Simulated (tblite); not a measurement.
**Run report: CH3AlF2, energy and gradient calculation**

CH3AlF2, multiplicity 3, computed with GFN2-xTB, U-SCC (tblite 0.8.0).

The geometry is that of the parent species in another charge or spin state. The geometry comes from this level: PBE0-D4/def2-TZVP.

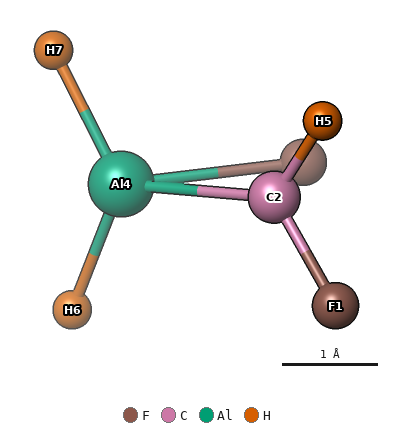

**Figure 1.** The structure as given in the input (ball-and-stick view, seen at a tilt; atoms are numbered from 1 in the order of the input). Sticks mark near contacts. Bond lengths as drawn: Al–C 1.97 Å, Al–F 1.96 Å, Al–H 1.58 Å, C–F 1.33 Å and C–H 1.09 Å.

**Input file (job.py)**
```python
import json
import numpy as np
from tblite.interface import Calculator

symbols = ["F", "C", "F", "Al", "H", "H", "H"]
numbers = np.array([9, 6, 9, 13, 1, 1, 1])
positions = np.array([
    [0.566400, -0.559400, 1.835800],
    [0.747200, -0.159800, 0.579900],
    [0.082600, -1.251900, -0.301400],
    [-0.702200, 0.528300, -0.561300],
    [1.801200, -0.277700, 0.321100],
    [-2.150600, 0.570400, 0.060000],
    [-0.283400, 1.082000, -1.979700],
]) / 0.529177210903

tb = Calculator("GFN2-xTB", numbers, positions, charge=0, uhf=2)
tb.set("accuracy", 0.1)
tb.add("spin-polarization", 1.0)
sp = tb.singlepoint()

print(f"Total energy: {sp.get('energy') * 27.211386:.8f} eV")
eps = np.atleast_2d(sp.get("orbital-energies")) * 27.211386
occ = np.atleast_2d(sp.get("orbital-occupations"))
filled = occ.sum(axis=0) if eps.shape[0] == 1 else occ[0]
homo = np.nonzero(filled > 0.5)[0].max()
print("  MO   occupation   energy/eV")
for i in range(max(0, homo - 4), min(eps.shape[1], homo + 5)):
    print(f"{i + 1:4d} {filled[i]:10.4f} {eps[0, i]:12.4f}")
mu = sp.get("dipole") * 2.541746
print(f"|mu|: {np.linalg.norm(mu):.4f} D, components " + " ".join(f"{c:.4f}" for c in mu))
q = sp.get("charges")
g = sp.get("gradient")
print("atom     charge      dE/dx        dE/dy        dE/dz   (Eh/bohr)")
for i, s in enumerate(symbols):
    print(f"{s:<2}{i + 1:<3} {q[i]:9.4f} {g[i, 0]:12.7f} {g[i, 1]:12.7f} {g[i, 2]:12.7f}")
print(f"gradient norm {np.linalg.norm(g):.6f} Eh/bohr")
out = {k: np.asarray(sp.get(k)).tolist() for k in ("energy", "gradient", "charges", "dipole", "orbital-energies", "orbital-occupations")}
out.update(symbols=symbols, positions=(positions * 0.529177210903).tolist())
json.dump(out, open("results.json", "w"))
```

Run on 1 thread of Intel Xeon @ 2.70GHz, 189 GiB of memory available, shared host.

Run as:
```bash
python job.py
```

**Log**
```
------------------------------------------------------------
  cycle        total energy    energy error   density error
------------------------------------------------------------
      1     -13.67524309097  -1.3727291E+01   5.0354465E-01
      2     -13.56469597981   1.1054711E-01   3.8479333E-01
      3     -13.74115859573  -1.7646262E-01   6.3061528E-01
      4     -13.92513846315  -1.8397987E-01   3.8509648E-01
      5     -13.75401757729   1.7112089E-01   5.8268138E-01
      6     -13.94890684718  -1.9488927E-01   4.4533367E-01
      7     -13.94449626860   4.4105786E-03   4.2071570E-01
      8     -13.99248879838  -4.7992530E-02   2.3333412E-01
      9     -13.98573955811   6.7492403E-03   2.4014012E-01
     10     -13.98782763426  -2.0880762E-03   2.1339920E-01
     11     -14.00118729032  -1.3359656E-02   5.3357876E-02
     12     -14.00308587627  -1.8985859E-03   2.4174100E-02
     13     -14.00404340265  -9.5752638E-04   3.5664284E-03
     14     -14.00383078505   2.1261760E-04   1.2986585E-02
     15     -14.00368559363   1.4519142E-04   1.9408529E-02
     16     -14.00403415918  -3.4856555E-04   4.8055924E-03
     17     -14.00403896466  -4.8054789E-06   2.9096093E-03
     18     -14.00405058534  -1.1620683E-05   5.5045759E-04
     19     -14.00405072597  -1.4062762E-07   6.6981704E-05
     20     -14.00405072593   4.0456527E-11   5.8412977E-05
     21     -14.00405072376   2.1649633E-09   3.0680703E-05
     22     -14.00405072576  -1.9932624E-09   3.1550101E-05
     23     -14.00405072652  -7.6742168E-10   1.5558207E-05
     24     -14.00405072665  -1.2690826E-10   1.5541776E-06
------------------------------------------------------------

 total:                                   0.016 sec
Total energy: -381.06962989 eV
  MO   occupation   energy/eV
   9     1.0000     -13.7786
  10     1.0000     -13.4577
  11     1.0000     -12.3382
  12     1.0000     -11.3987
  13     1.0000      -6.4274
  14     0.0000      -5.6639
  15     0.0000      -4.6857
  16     0.0000      -4.4814
  17     0.0000      -4.1959
|mu|: 1.8906 D, components -0.0297 1.1902 -1.4686
atom     charge      dE/dx        dE/dy        dE/dz   (Eh/bohr)
F 1     -0.1877    0.0004922    0.0034790    0.0010172
C 2      0.1309   -0.0104080    0.0183478    0.0003240
F 3     -0.1894   -0.0140275   -0.0024476   -0.0167127
Al4      0.1790    0.0310850   -0.0234746    0.0206651
H 5      0.0632   -0.0035831    0.0016557   -0.0014202
H 6      0.0101    0.0176551    0.0057674   -0.0214689
H 7     -0.0061   -0.0212136   -0.0033277    0.0175956
gradient norm 0.066926 Eh/bohr
```

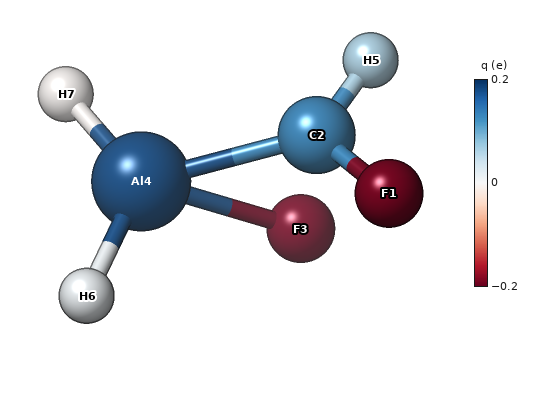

**Figure 2.** Mulliken charges, as the colour of each atom (ball-and-stick view, seen at a tilt; atoms are numbered from 1 in the order of the input). By element: F −0.19, C +0.13, Al +0.18 and H −0.01 to +0.06 e.

**Summary**

- outcome: converged
- total energy: −14.004051 hartree
- basis functions: 24
- largest force: 2.267 eV/Å
- dipole moment: 1.89 D
- peak memory: 0.067 GiB

Timing: the tblite run behind this (7 atoms in its input) took 0.25 s on one thread of Intel Xeon at 2.7 GHz. The machine was shared, so the time is rough.
